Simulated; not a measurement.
# Br on Pt(111): change of the work function, part 2 of 4

Wanted: Δφ(θ) for Br/Pt(111), starting from the fcc site.

Plane-wave DFT, PBE, built-in PAW.

So far, work function, upper face (eV): step 2 (the clean slab) 5.70.

### 3. Adsorbate added, k-mesh 4×4×1, coverage 0.111 ML

System of this step: Br/Pt(111). The cell holds 37 atoms: 36 Pt and 1 Br. Its edges and angles: a = 8.316 Å, b = 8.316 Å, c = 27.001 Å, α = 90.0°, β = 90.0°, γ = 60.0°. Vacuum lies along c.

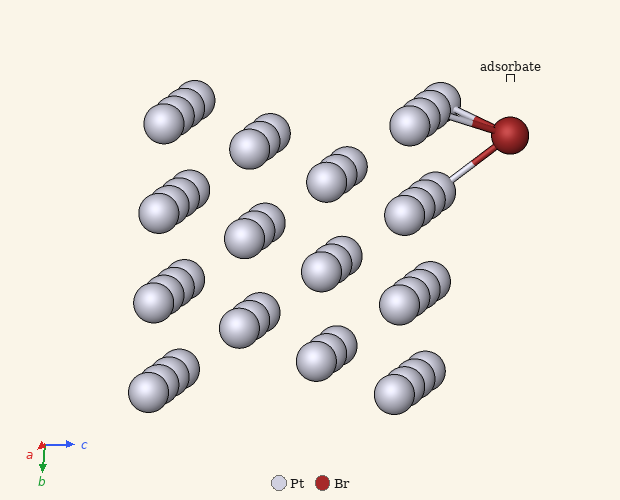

The cell of this step (platinum light grey, bromine red). Bonds to atoms that aren't drawn are left out. Some periodic images of atoms are drawn too.

The clean slab as it ended is repeated in the plane and the adsorbate is set on one face; the cell's size fixes the coverage, and the k-mesh shrinks with it to keep the sampling density about even. Adsorbate and upper layers relax, since the dipole depends on the height.

Input file input.yaml:

```yaml
crystal:
  lattice:
    - [8.3155757468, 1.0e-10, 0.0]
    - [4.1577878733, 7.2014998438, 0.0]
    - [0.0, 0.0, 27.0011192726]
  atoms:
    - { symbol: Pt, position: [0.0, 0.0, 0.3333195157] }
    - { symbol: Pt, position: [0.1111111111, 0.1111111111, 0.4171387468] }
    - { symbol: Pt, position: [0.2222222222, 0.2222222222, 0.5025707421] }
    - { symbol: Pt, position: [0.0, 0.0, 0.5890679306] }
    - { symbol: Pt, position: [0.0, 0.3333333333, 0.3333195157] }
    - { symbol: Pt, position: [0.1111111111, 0.4444444444, 0.4171387468] }
    - { symbol: Pt, position: [0.2222222222, 0.5555555556, 0.5025707421] }
    - { symbol: Pt, position: [0.0, 0.3333333333, 0.5890679306] }
    - { symbol: Pt, position: [0.0, 0.6666666667, 0.3333195157] }
    - { symbol: Pt, position: [0.1111111111, 0.7777777778, 0.4171387468] }
    - { symbol: Pt, position: [0.2222222222, 0.8888888889, 0.5025707421] }
    - { symbol: Pt, position: [0.0, 0.6666666667, 0.5890679306] }
    - { symbol: Pt, position: [0.3333333333, 0.0, 0.3333195157] }
    - { symbol: Pt, position: [0.4444444444, 0.1111111111, 0.4171387468] }
    - { symbol: Pt, position: [0.5555555556, 0.2222222222, 0.5025707421] }
    - { symbol: Pt, position: [0.3333333333, 0.0, 0.5890679306] }
    - { symbol: Pt, position: [0.3333333333, 0.3333333333, 0.3333195157] }
    - { symbol: Pt, position: [0.4444444444, 0.4444444444, 0.4171387468] }
    - { symbol: Pt, position: [0.5555555556, 0.5555555556, 0.5025707421] }
    - { symbol: Pt, position: [0.3333333333, 0.3333333333, 0.5890679306] }
    - { symbol: Pt, position: [0.3333333333, 0.6666666667, 0.3333195157] }
    - { symbol: Pt, position: [0.4444444444, 0.7777777778, 0.4171387468] }
    - { symbol: Pt, position: [0.5555555556, 0.8888888889, 0.5025707421] }
    - { symbol: Pt, position: [0.3333333333, 0.6666666667, 0.5890679306] }
    - { symbol: Pt, position: [0.6666666667, 0.0, 0.3333195157] }
    - { symbol: Pt, position: [0.7777777778, 0.1111111111, 0.4171387468] }
    - { symbol: Pt, position: [0.8888888889, 0.2222222222, 0.5025707421] }
    - { symbol: Pt, position: [0.6666666667, 0.0, 0.5890679306] }
    - { symbol: Pt, position: [0.6666666667, 0.3333333333, 0.3333195157] }
    - { symbol: Pt, position: [0.7777777778, 0.4444444444, 0.4171387468] }
    - { symbol: Pt, position: [0.8888888889, 0.5555555556, 0.5025707421] }
    - { symbol: Pt, position: [0.6666666667, 0.3333333333, 0.5890679306] }
    - { symbol: Pt, position: [0.6666666667, 0.6666666667, 0.3333195157] }
    - { symbol: Pt, position: [0.7777777778, 0.7777777778, 0.4171387468] }
    - { symbol: Pt, position: [0.8888888889, 0.8888888889, 0.5025707421] }
    - { symbol: Pt, position: [0.6666666667, 0.6666666667, 0.5890679306] }
    - { symbol: Br, position: [0.1111111111, 0.1111111111, 0.6666804843] }
kpoints:
  mp_grid: { grid: [4, 4, 1] }
hamiltonian:
  xc: pbe
scf:
  occupations: { method: fermi_dirac, width: 0.1 }
  convergence: { dr2_threshold: 1.0e-08 }
efield:
  axis: 3
  dipole_correction: true
  ramp_position: 0.97
  ramp_width: 0.06
relax:
  f_tol: 0.02
  max_steps: 60
  constraints:
    - { sites: [0, 1, 4, 5, 8, 9, 12, 13, 16, 17, 20, 21, 24, 25, 28, 29, 32, 33] }
output:
  write_potential: true
  write_density: true
  volumetric_format: npy
```

On the command line:

```
> dft run input.yaml --threads 4 --pin off --max-ram 16384MiB --backend cpu --events-out ev --progress --plain --runs-dir out
```

Numbers of over 12 decimals in the logs are rounded to 6 here.

What it wrote:

```text
[...]
Crystal: 37 atoms, lattice volume = 1616.952 Å³
Basis set: ecut = 420 eV, 31507 PW (Γ), exchange–correlation on 120×120×384 points (8 copies of the dense FFT grid, shifted against one another)
Bands: 393, of which v1, the nominal top of the filled ones, is band 328 counted from 1 (327 counted from 0)
Symmetry: 6 space group operations
[...]
k-points: 4 of 16 (time reversal used)
[...]
SCF iter   1: F=—  HF=-453603.170909 eV  |F-HF|=—  |Δ(HF+E_count)|=         —  Δρ=4.94e-3  dr2=2.27e0  ethr=1.77e-3  p=0.065 e·Å  D=7.25e-3 V/Å  ΔV_dip=-0.20 eV  dr2_dipole=3.03e-1  V_vac-E_F(+/−)=5.04/5.24 eV  ⟨swp⟩=7.2  Hψ=6760  notcnv=0  defer=62
[...]
SCF iter  12: F=-453603.121298 eV  HF=-453603.121298 eV  |F-HF|=1.75e-8  |Δ(HF+E_count)|=   7.06e-8  Δρ=4.44e-7  dr2=7.87e-9  ethr=1.53e-12  p=0.119 e·Å  D=1.33e-2 V/Å  ΔV_dip=-0.36 eV  dr2_dipole=3.34e-10  V_vac-E_F(+/−)=5.32/5.68 eV  ⟨swp⟩=8.5  Hψ=11842  notcnv=0
SCF 1 converged in 12 iterations: F = -453603.121298 eV  dr2 = 7.87e-9
[...]
relax step   1: F+E_penalty+E_count = -453603.12129824 eV  Δ(F+E_penalty+E_count) = +0.000e0 eV  max|allowed force component| = 9.179e-1 eV/Å  Δτ_max = 0.0000 Å  (12 SCF iters, accepted)
[...]
SCF iter  12: F=-453603.179846 eV  HF=-453603.179846 eV  |F-HF|=7.63e-9  |Δ(HF+E_count)|=   2.09e-8  Δρ=2.83e-7  dr2=3.29e-9  ethr=1.53e-12  p=0.116 e·Å  D=1.30e-2 V/Å  ΔV_dip=-0.35 eV  dr2_dipole=2.95e-11  V_vac-E_F(+/−)=5.33/5.68 eV  ⟨swp⟩=8.2  Hψ=9165  notcnv=0
SCF 2 converged in 12 iterations: F = -453603.179846 eV  dr2 = 3.29e-9
relax step   2: F+E_penalty+E_count = -453603.17984582 eV  Δ(F+E_penalty+E_count) = -5.855e-2 eV  max|allowed force component| = 5.237e-1 eV/Å  Δτ_max = 0.1078 Å  (12 SCF iters, accepted)
SCF iter   1: F=—  HF=-453603.246355 eV  |F-HF|=—  |Δ(HF+E_count)|=         —  Δρ=1.74e-3  dr2=5.44e-2  ethr=6.45e-5  p=0.116 e·Å  D=1.30e-2 V/Å  ΔV_dip=-0.35 eV  dr2_dipole=1.00e-6  V_vac-E_F(+/−)=5.33/5.68 eV  ⟨swp⟩=3.0  Hψ=3518  notcnv=0  defer=137
[...]
SCF iter  10: F=-453603.239668 eV  HF=-453603.239668 eV  |F-HF|=7.74e-9  |Δ(HF+E_count)|=   4.09e-8  Δρ=4.78e-7  dr2=9.27e-9  ethr=1.53e-12  p=0.124 e·Å  D=1.39e-2 V/Å  ΔV_dip=-0.38 eV  dr2_dipole=1.90e-10  V_vac-E_F(+/−)=5.30/5.68 eV  ⟨swp⟩=10.2  Hψ=11056  notcnv=0
SCF 3 converged in 10 iterations: F = -453603.239668 eV  dr2 = 9.27e-9
relax step   3: F+E_penalty+E_count = -453603.23966765 eV  Δ(F+E_penalty+E_count) = -5.982e-2 eV  max|allowed force component| = 1.064e-1 eV/Å  Δτ_max = 0.0415 Å  (10 SCF iters, accepted)
SCF iter   1: F=—  HF=-453603.244312 eV  |F-HF|=—  |Δ(HF+E_count)|=         —  Δρ=5.64e-4  dr2=1.96e-2  ethr=8.20e-6  p=0.124 e·Å  D=1.39e-2 V/Å  ΔV_dip=-0.38 eV  dr2_dipole=5.54e-3  V_vac-E_F(+/−)=5.30/5.68 eV  ⟨swp⟩=3.0  Hψ=3406  notcnv=0  defer=137
[...]
SCF iter  10: F=-453603.241344 eV  HF=-453603.241344 eV  |F-HF|=7.92e-9  |Δ(HF+E_count)|=   2.89e-8  Δρ=2.77e-7  dr2=3.36e-9  ethr=1.53e-12  p=0.133 e·Å  D=1.49e-2 V/Å  ΔV_dip=-0.40 eV  dr2_dipole=1.34e-10  V_vac-E_F(+/−)=5.28/5.68 eV  ⟨swp⟩=9.0  Hψ=9597  notcnv=0
SCF 4 converged in 10 iterations: F = -453603.241344 eV  dr2 = 3.36e-9
relax step   4: F+E_penalty+E_count = -453603.24134383 eV  Δ(F+E_penalty+E_count) = -1.676e-3 eV  max|allowed force component| = 8.407e-3 eV/Å  Δτ_max = 0.0247 Å  (10 SCF iters, accepted)
NSCF: frozen V_eff on 4 k-points
[...]
WARN: The output density's exchange-correlation potential varies sharply where the density is thin. Do not read a vacuum level from v_tot or v_xc, or from such a field of the output density. On a cell that repeats whose density bears no net charge and no dipole along the vacuum's axis use v_es (v_loc + v_h of the components); under efield.dipole_correction with no amplitude use v_es + v_field, which holds any externa [...]
SCF converged after 10 iterations
Free energy (F): -453603.241344 eV
[...]
Internal energy: -453601.261065 eV  (E = F + TS)
E sigma→0 (E₀):  -453602.251204 eV
Entropy (-TS):   -1.980279 eV (-53.521 meV/atom)
Fermi energy:    4.351896 eV
Dipole field:    D = 0.014860 V/Å  (p = 0.132789 e·Å, saw-weighted, corrected)
Work function:   Φ+ = 5.2761 eV   Φ− = 5.6773 eV
[...]
--- Forces (eV/Å), atoms counted from 1 ---
  atom   1  Pt    -0.02751149    -0.01588377    -0.47789077
  atom   2  Pt    -0.00000000     0.00000000     0.46524039
  atom   3  Pt    -0.00134679    -0.00077757     0.00104917
  atom   4  Pt    -0.00334333    -0.00193027    -0.00840745
  atom   5  Pt    -0.00000000     0.03176754    -0.47789077
  atom   6  Pt    -0.06531111     0.03588462     0.46363993
  atom   7  Pt    -0.00162248     0.00093674     0.00073099
  atom   8  Pt    -0.00000000     0.00386054    -0.00840745
  atom   9  Pt     0.01467053    -0.00847003    -0.50985483
  atom  10  Pt    -0.06373255     0.03861877     0.46363993
  atom  11  Pt    -0.00000000     0.00155514     0.00104917
  atom  12  Pt    -0.00264388     0.00152645    -0.00259184
  atom  13  Pt     0.02751149    -0.01588377    -0.47789077
  atom  14  Pt    -0.00157856    -0.07450339     0.46363993
  atom  15  Pt     0.00000000    -0.00187348     0.00073099
  atom  16  Pt     0.00334333    -0.00193027    -0.00840745
  atom  17  Pt     0.00346213     0.00199886    -0.50227424
  atom  18  Pt    -0.00000000     0.00000000     0.38689070
  atom  19  Pt     0.00162248     0.00093674     0.00073099
  atom  20  Pt    -0.00142395    -0.00082212     0.00510501
  atom  21  Pt     0.00000000    -0.00399772    -0.50227424
  atom  22  Pt     0.06373255     0.03861877     0.46363993
  atom  23  Pt    -0.00604894     0.00349236     0.00351912
  atom  24  Pt    -0.00000000     0.00164423     0.00510501
  atom  25  Pt    -0.00000000     0.01694007    -0.50985483
  atom  26  Pt     0.00157856    -0.07450339     0.46363993
  atom  27  Pt     0.00134679    -0.00077757     0.00104917
  atom  28  Pt     0.00000000    -0.00305289    -0.00259184
  atom  29  Pt    -0.00346213     0.00199886    -0.50227424
  atom  30  Pt     0.06531111     0.03588462     0.46363993
  atom  31  Pt     0.00000000    -0.00698471     0.00351912
  atom  32  Pt     0.00142395    -0.00082212     0.00510501
  atom  33  Pt    -0.01467053    -0.00847003    -0.50985483
  atom  34  Pt     0.00000000     0.00000000     0.83226085
  atom  35  Pt     0.00604894     0.00349236     0.00351912
  atom  36  Pt     0.00264388     0.00152645    -0.00259184
  atom  37  Br     0.00000000     0.00000000     0.00561008
  max |Σ_I F_I| component: 2.96e-6 eV/Å
--- Band table (eV) ---
  k-point 0: bands = [... 324 lower, 3.9675, 3.9675, 4.0024, 4.0127, 4.0127, 4.0263, 4.0263, 4.0698, ... 61 higher]
  k-point 1: bands = [... 324 lower, 4.2031, 4.2206, 4.2281, 4.2398, 4.3121, 4.3649, 4.3821, 4.4228, ... 61 higher]
  k-point 2: bands = [... 324 lower, 4.3454, 4.3471, 4.3564, 4.3758, 4.4007, 4.5230, 4.6180, 4.6445, ... 61 higher]
  k-point 3: bands = [... 324 lower, 4.2677, 4.3946, 4.4208, 4.4389, 4.4555, 4.4697, 4.5063, 4.5253, ... 61 higher]
--- Relaxed structure (4 steps of the walk, 4 accepted, 0 SCFs on fresh bases) ---
  F+E_penalty+E_count = -453603.24134383 eV   max|allowed force component| = 8.407e-3 eV/Å
  atoms:
    - { symbol: Pt, position: [1.1111113280699718e-11, 1.111111328069972e-11, 0.333320] }
    - { symbol: Pt, position: [0.111111, 0.111111, 0.417139] }
    - { symbol: Pt, position: [0.222041, 0.222041, 0.502450] }
    - { symbol: Pt, position: [-0.00502628, -0.00502628, 0.589607] }
    - { symbol: Pt, position: [1.1111112030448567e-11, 0.333333, 0.333320] }
    - { symbol: Pt, position: [0.111111, 0.444444, 0.417139] }
    - { symbol: Pt, position: [0.221671, 0.555831, 0.502090] }
    - { symbol: Pt, position: [-0.00502628, 0.343386, 0.589607] }
    - { symbol: Pt, position: [-2.2222168549745902e-11, 0.666667, 0.333320] }
    - { symbol: Pt, position: [0.111111, 0.777778, 0.417139] }
    - { symbol: Pt, position: [0.222041, 0.889251, 0.502450] }
    - { symbol: Pt, position: [0.00056498, 0.666384, 0.589893] }
    - { symbol: Pt, position: [0.333333, 1.1111113280699718e-11, 0.333320] }
    - { symbol: Pt, position: [0.444444, 0.111111, 0.417139] }
    - { symbol: Pt, position: [0.555831, 0.221671, 0.502090] }
    - { symbol: Pt, position: [0.343386, -0.00502628, 0.589607] }
    - { symbol: Pt, position: [0.333333, 0.333333, 0.333320] }
    - { symbol: Pt, position: [0.444444, 0.444444, 0.417139] }
    - { symbol: Pt, position: [0.555831, 0.555831, 0.502090] }
    - { symbol: Pt, position: [0.334792, 0.334792, 0.588261] }
    - { symbol: Pt, position: [0.333333, 0.666667, 0.333320] }
    - { symbol: Pt, position: [0.444444, 0.777778, 0.417139] }
    - { symbol: Pt, position: [0.553781, 0.889776, 0.503627] }
    - { symbol: Pt, position: [0.334792, 0.663749, 0.588261] }
    - { symbol: Pt, position: [0.666667, -2.22222043069289e-11, 0.333320] }
    - { symbol: Pt, position: [0.777778, 0.111111, 0.417139] }
    - { symbol: Pt, position: [0.889251, 0.222041, 0.502450] }
    - { symbol: Pt, position: [0.666384, 0.00056498, 0.589893] }
    - { symbol: Pt, position: [0.666667, 0.333333, 0.333320] }
    - { symbol: Pt, position: [0.777778, 0.444444, 0.417139] }
    - { symbol: Pt, position: [0.889776, 0.553781, 0.503627] }
    - { symbol: Pt, position: [0.663749, 0.334792, 0.588261] }
    - { symbol: Pt, position: [0.666667, 0.666667, 0.333320] }
    - { symbol: Pt, position: [0.777778, 0.777778, 0.417139] }
    - { symbol: Pt, position: [0.889776, 0.889776, 0.503627] }
    - { symbol: Pt, position: [0.666384, 0.666384, 0.589893] }
    - { symbol: Br, position: [0.111111, 0.111111, 0.664512] }
```

The job ended after 12 min (4 threads of Arm Neoverse V1, shared host; peak memory 10 GiB; 37 min of CPU time).

This run has no spin polarisation although its electron count is odd.

The steps of the relaxation:

| step | energy less that of the first step (eV) | largest force component (eV/Å) |
| --- | --- | --- |
| 1 | 0.0000 | 0.9179 |
| 2 | -0.0585 | 0.5237 |
| 3 | -0.1184 | 0.1064 |
| 4 | -0.1200 | 0.0084 |

The run keeps the 6 symmetry operations that it works with, so distortions that break them were not tested.

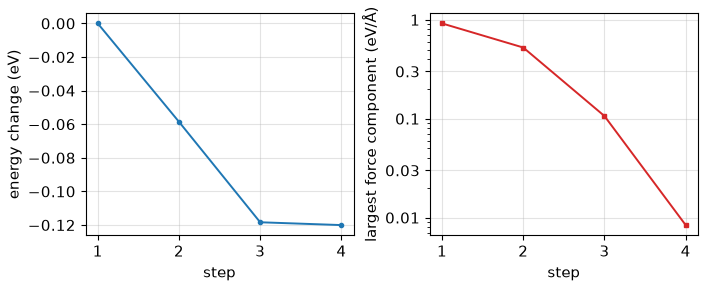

Energy and largest force along the relaxation.

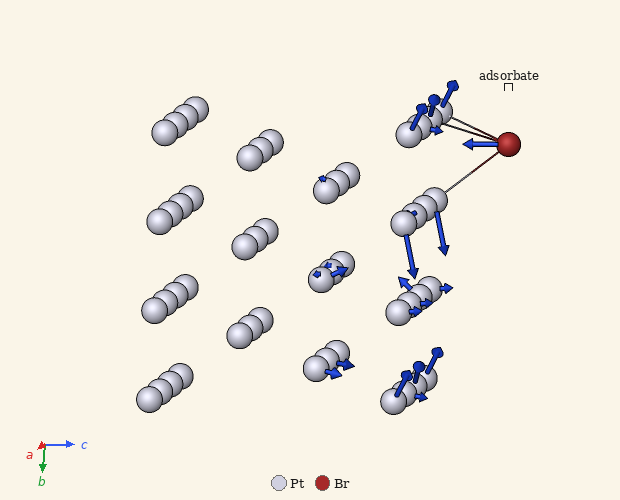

Displacements in the relaxation, exaggerated; the longest in the cell stands for 0.07 Å. Bonds to atoms that aren't drawn are left out. Some periodic images of atoms are drawn too.

The atoms that moved most (Å):

| atom | dx | dy | dz | length |
| --- | --- | --- | --- | --- |
| Pt4 | -0.063 | -0.036 | 0.015 | 0.074 |
| Pt16 | 0.063 | -0.036 | 0.015 | 0.074 |
| Pt8 | 0.000 | 0.072 | 0.015 | 0.074 |
| Br37 | 0.000 | 0.000 | -0.059 | 0.059 |
| Pt31 | 0.000 | -0.013 | 0.029 | 0.031 |
| Pt23 | -0.011 | 0.006 | 0.029 | 0.031 |
| Pt35 | 0.011 | 0.006 | 0.029 | 0.031 |
| Pt24 | 0.000 | -0.021 | -0.022 | 0.030 |

Final coordinates:

```xyz
37
Lattice="8.3156 0.0000 0.0000 4.1578 7.2015 0.0000 0.0000 0.0000 27.0011" Properties=species:S:1:pos:R:3
Pt    0.0000    0.0000    9.0000
Pt    1.3859    0.8002   11.2632
Pt    2.7696    1.5990   13.5667
Pt   -0.0627   -0.0362   15.9200
Pt    1.3859    2.4005    9.0000
Pt    2.7719    3.2007   11.2632
Pt    4.1544    4.0028   13.5570
Pt    1.3859    2.4729   15.9200
Pt    2.7719    4.8010    9.0000
Pt    4.1578    5.6012   11.2632
Pt    5.5437    6.4039   13.5667
Pt    2.7754    4.7990   15.9278
Pt    2.7719    0.0000    9.0000
Pt    4.1578    0.8002   11.2632
Pt    5.5437    1.5964   13.5570
Pt    2.8346   -0.0362   15.9200
Pt    4.1578    2.4005    9.0000
Pt    5.5437    3.2007   11.2632
Pt    6.9331    4.0028   13.5570
Pt    4.1760    2.4110   15.8837
Pt    5.5437    4.8010    9.0000
Pt    6.9296    5.6012   11.2632
Pt    8.3045    6.4077   13.5985
Pt    5.5437    4.7800   15.8837
Pt    5.5437    0.0000    9.0000
Pt    6.9296    0.8002   11.2632
Pt    8.3178    1.5990   13.5667
Pt    5.5437    0.0041   15.9278
Pt    6.9296    2.4005    9.0000
Pt    8.3156    3.2007   11.2632
Pt    9.7015    3.9881   13.5985
Pt    6.9114    2.4110   15.8837
Pt    8.3156    4.8010    9.0000
Pt    9.7015    5.6012   11.2632
Pt   11.0985    6.4077   13.5985
Pt    8.3121    4.7990   15.9278
Br    1.3859    0.8002   17.9426
```

Numbers from this step:

```yaml
energy_at_zero_smearing: -453602.2512 eV
work_function_upper_face: 5.276 eV
work_function_lower_face: 5.677 eV
dipole_along_the_normal: 0.1328 e·Å
step_between_the_vacuum_levels: -0.4012 eV
```

Running mean over 2.263 Å of the planar mean; the ramp of the sawtooth is left out. Table of electron's electrostatic potential energy less the Fermi level by z:

| z (Å) | electron's electrostatic potential energy less the Fermi level (eV) |
| --- | --- |
| 4 | 5.68 |
| 6 | 5.62 |
| 8 | -4.97 |
| 10 | -12.1 |
| 12 | -11.8 |
| 14 | -11.8 |
| 16 | -11.5 |
| 18 | 3.06 |
| 20 | 5.21 |
| 22 | 5.28 |

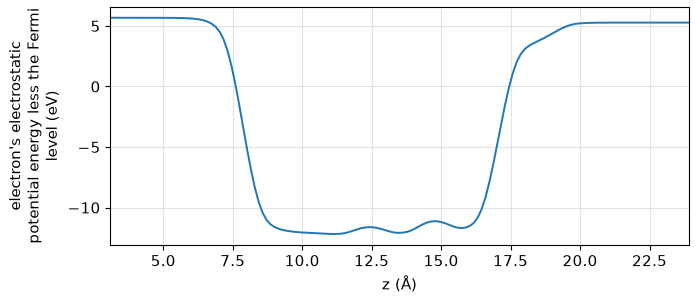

Electron's electrostatic potential energy less the Fermi level, plotted against z.

The relaxation took 4 steps and lowered the energy by 0.12 eV; the largest force on the free atoms ends at 0.0084 eV/Å.

The covered face has 5.28 eV, -0.43 eV against the clean one; the bare back face has moved by +0.01 eV, a measure of how thin the slab is.

[end of part 2 of 4]

[Logs are printed without paths, hosts, clocks, repeated set-up lines and the standing remarks that a program may print on its own settings, such as how far it seeks lower states.]

[Hosts, paths, dates, database ids (printed as entryN), source tags and the programs' standing remarks are cut or masked in the printed files.]

[Maps of the electrostatic potential energy from the program leave out the sawtooth potential of an applied field or a dipole correction, so their vacuum need not be flat; planar profiles and work functions include it.]
